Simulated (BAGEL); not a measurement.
# C3H4FS− (SMILES C=C(F)C[S-]) at PBE0/def2-SVP (density fitting with qzvpp-jkfit)

What is the energy change on altering one bond length of C3H4FS− at PBE0/def2-SVP (density fitting with qzvpp-jkfit)? 

The results are computed with BAGEL 1.2.2.

4 further runs of the same task are left out: 1 that didn't finish, 3 set aside as unsound or not needed.

## (1) The molecule

C3H4FS−: 9 atoms, total charge -1, spin state singlet. As SMILES, `C=C(F)C[S-]`. The shape is that of a GFN2-xTB optimisation. This is one conformer, not always the lowest.

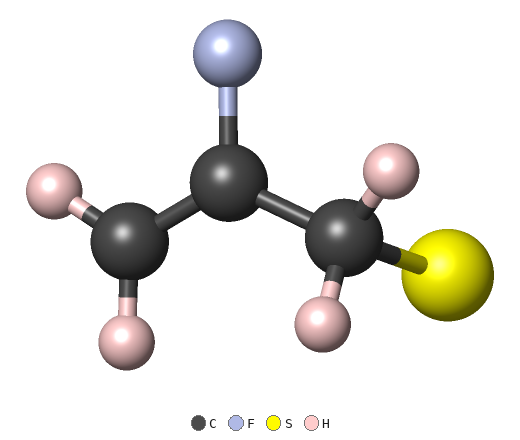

The structure, seen from a chosen angle (carbon dark grey, fluorine light blue, sulfur yellow, hydrogen pink).

## (2) A single-point energy at PBE0/def2-SVP (density fitting with qzvpp-jkfit)

Contents of job.json:

```json
{ "bagel": [

{
  "title": "molecule",
  "basis": "svp",
  "df_basis": "qzvpp-jkfit",
  "angstrom": true,
  "geometry": [
    { "atom": "C", "xyz": [   -0.453640,    0.876150,    1.016400 ] },
    { "atom": "C", "xyz": [    0.392500,    0.151550,    0.292280 ] },
    { "atom": "F", "xyz": [    1.731720,    0.370290,    0.485440 ] },
    { "atom": "C", "xyz": [    0.080600,   -0.860230,   -0.735060 ] },
    { "atom": "S", "xyz": [   -0.235990,    0.035190,   -2.294430 ] },
    { "atom": "H", "xyz": [   -0.109650,    1.652990,    1.677140 ] },
    { "atom": "H", "xyz": [   -1.512120,    0.747300,    0.896780 ] },
    { "atom": "H", "xyz": [   -0.816270,   -1.427690,   -0.462260 ] },
    { "atom": "H", "xyz": [    0.922860,   -1.545540,   -0.876290 ] }
  ]
},
{ "title": "ks", "xc_func": "pbe0", "charge": -1 },
{ "title": "print", "file": "orbitals.molden", "orbitals": true }

]}
```

Run with:

```sh
BAGEL_NUM_THREADS=1 BAGEL job.json > job.out
```

The log of the run:

```text
* using 1 threads per process

  ===============================================================
  ===============================================================

  *** Geometry ***

  { "atom" : "C", "xyz" : [     -0.857255,      1.655684,      1.920718 ] },
  { "atom" : "C", "xyz" : [      0.741718,      0.286388,      0.552329 ] },
  { "atom" : "F", "xyz" : [      3.272477,      0.699747,      0.917349 ] },
  { "atom" : "C", "xyz" : [      0.152312,     -1.625599,     -1.389062 ] },
  { "atom" : "S", "xyz" : [     -0.445956,      0.066499,     -4.335844 ] },
  { "atom" : "H", "xyz" : [     -0.207208,      3.123698,      3.169335 ] },
  { "atom" : "H", "xyz" : [     -2.857493,      1.412192,      1.694669 ] },
  { "atom" : "H", "xyz" : [     -1.542527,     -2.697943,     -0.873545 ] },
  { "atom" : "H", "xyz" : [      1.743953,     -2.920647,     -1.655948 ] },

  Number of auxiliary basis functions:      502

  Since a DF basis is specified, we compute 2- and 3-index integrals:
    o Being stored without compression. Storage requirement is 0.035 GB

  Number of basis functions:       94
  Number of electrons      :       47

    * METHOD: MOLECULE                             0.19

  *** Kohn-Sham DFT ***

    * Removing 17438 points whose weight is below 1.00e-10
    * Grid points: 116716

  === Nuclear Repulsion ===
   205.1192485710

       - DIIS with orbital gradients will be used.

  === KS iteration (pbe0 / svp) ===
      0       -578.51193744          0.12079784           0.42
      1       -520.17717900          0.16848200           0.40
      2       -579.77155495          0.14019305           0.40
      3       -604.98813642          0.06974552           0.39
      4       -613.00074463          0.04149884           0.42
      5       -613.80280983          0.01876004           0.41
      6       -613.92537944          0.01431498           0.41
      7       -614.03160729          0.00811762           0.41
      8       -614.07351424          0.00325099           0.40
      9       -614.07905464          0.00098793           0.40
     10       -614.07950810          0.00034284           0.41
     11       -614.07958239          0.00012638           0.40
     12       -614.07959027          0.00005098           0.40
     13       -614.07959197          0.00001505           0.40
     14       -614.07959210          0.00000356           0.40
     15       -614.07959211          0.00000249           0.38
     16       -614.07959212          0.00000093           0.46
     17       -614.07959212          0.00000061           0.40
     18       -614.07959212          0.00000016           0.39
     19       -614.07959212          0.00000005           0.44
     20       -614.07959212          0.00000003           0.42
     21       -614.07959212          0.00000001           0.38
    * SCF iteration converged.

    * Permanent dipole moment:
           (   -0.323784,     0.246170,    -1.886277) a.u.

    * METHOD: KS                                   9.48

    * METHOD: PRINT                                0.01

  ===============================================================
```

It took 9.9 s on 1 thread of Intel Xeon 6975P-C (Granite Rapids), shared host; peak memory 0.52 GiB.

## (3) The distorted shape

Contents of job.json:

```json
{ "bagel" : [

{
  "title" : "molecule",
  "basis" : "svp",
  "df_basis" : "qzvpp-jkfit",
  "angstrom" : true,
  "geometry" : [
    { "atom" : "C", "xyz" : [   -0.358658,    0.607511,    1.484233 ] },
    { "atom" : "C", "xyz" : [    0.487482,   -0.117089,    0.760113 ] },
    { "atom" : "F", "xyz" : [    1.826702,    0.101651,    0.953273 ] },
    { "atom" : "C", "xyz" : [    0.175582,   -1.128869,   -0.267227 ] },
    { "atom" : "S", "xyz" : [   -0.235990,    0.035190,   -2.294430 ] },
    { "atom" : "H", "xyz" : [   -0.014668,    1.384351,    2.144973 ] },
    { "atom" : "H", "xyz" : [   -1.417138,    0.478661,    1.364613 ] },
    { "atom" : "H", "xyz" : [   -0.721288,   -1.696329,    0.005573 ] },
    { "atom" : "H", "xyz" : [    1.017842,   -1.814179,   -0.408457 ] }
  ]
},
{ "title" : "ks", "xc_func" : "pbe0", "charge" : -1 },
{ "title" : "print", "file" : "orbitals.molden", "orbitals" : true }

]}
```

Run with:

```sh
BAGEL_NUM_THREADS=1 BAGEL job.json > job.out
```

The log of the run:

```text
* using 1 threads per process

  ===============================================================
  ===============================================================

  *** Geometry ***

  { "atom" : "C", "xyz" : [     -0.677765,      1.148029,      2.804794 ] },
  { "atom" : "C", "xyz" : [      0.921207,     -0.221266,      1.436405 ] },
  { "atom" : "F", "xyz" : [      3.451966,      0.192093,      1.801425 ] },
  { "atom" : "C", "xyz" : [      0.331802,     -2.133253,     -0.504986 ] },
  { "atom" : "S", "xyz" : [     -0.445956,      0.066499,     -4.335844 ] },
  { "atom" : "H", "xyz" : [     -0.027719,      2.616044,      4.053412 ] },
  { "atom" : "H", "xyz" : [     -2.678003,      0.904538,      2.578745 ] },
  { "atom" : "H", "xyz" : [     -1.363037,     -3.205597,      0.010531 ] },
  { "atom" : "H", "xyz" : [      1.923443,     -3.428301,     -0.771872 ] },

  Number of auxiliary basis functions:      502

  Since a DF basis is specified, we compute 2- and 3-index integrals:
    o Being stored without compression. Storage requirement is 0.035 GB

  Number of basis functions:       94
  Number of electrons      :       47

    * METHOD: MOLECULE                             0.19

  *** Kohn-Sham DFT ***

    * Removing 16737 points whose weight is below 1.00e-10
    * Grid points: 117417

  === Nuclear Repulsion ===
   190.1928497637

       - DIIS with orbital gradients will be used.

  === KS iteration (pbe0 / svp) ===
      0       -580.45062186          0.11743748           0.42
      1       -523.13051050          0.16702865           0.41
      2       -581.50857018          0.13817295           0.37
      3       -605.66837110          0.06691680           0.37
      4       -613.07262725          0.03955557           0.37
      5       -613.62613323          0.02386789           0.37
      6       -613.90408396          0.01305813           0.45
      7       -613.97768047          0.00912129           0.39
      8       -614.02990059          0.00311358           0.39
      9       -614.03409943          0.00163891           0.40
     10       -614.03633052          0.00040308           0.37
     11       -614.03645821          0.00013387           0.39
     12       -614.03646956          0.00004827           0.47
     13       -614.03647108          0.00002393           0.39
     14       -614.03647144          0.00000443           0.38
     15       -614.03647146          0.00000310           0.38
     16       -614.03647146          0.00000227           0.43
     17       -614.03647147          0.00000094           0.41
     18       -614.03647147          0.00000043           0.38
     19       -614.03647147          0.00000024           0.37
     20       -614.03647147          0.00000012           0.37
     21       -614.03647147          0.00000005           0.39
     22       -614.03647147          0.00000004           0.47
     23       -614.03647147          0.00000002           0.39
     24       -614.03647147          0.00000001           0.38
     25       -614.03647147          0.00000000           0.38
    * SCF iteration converged.

    * Permanent dipole moment:
           (   -0.337875,     0.297833,    -2.148858) a.u.

    * METHOD: KS                                  10.84

    * METHOD: PRINT                                0.01

  ===============================================================
```

It took 11 s on 1 thread of Intel Xeon 6975P-C (Granite Rapids), shared host; peak memory 0.52 GiB.

## (4) Results

At PBE0/def2-SVP (density fitting with qzvpp-jkfit):

```
                                                              quantity          value
                                             first shape: total energy  -614.07959 Eh
                                              first shape: HOMO energy        0.87 eV
                                              first shape: LUMO energy        5.30 eV
    first shape: HOMO–LUMO gap (to an unbound level, set by the basis)        4.43 eV
                                         distorted shape: total energy  -614.03647 Eh
                                          distorted shape: HOMO energy        0.53 eV
                                          distorted shape: LUMO energy        3.91 eV
distorted shape: HOMO–LUMO gap (to an unbound level, set by the basis)        3.38 eV
     energy change with the C4–S5 bond stretched from 1.826 to 2.374 Å       1.173 eV
```

In words: With the C4–S5 bond stretched from 1.826 to 2.374 Å the energy rises by 1.17 eV (27 kcal/mol). The first shape isn't relaxed at this level, so the change isn't measured from a minimum. The HOMO (first shape) lies at positive energy, 0.87 eV; only total energies tell whether the electron is bound. The HOMO (distorted shape) lies at positive energy, 0.53 eV; only total energies tell whether the electron is bound.
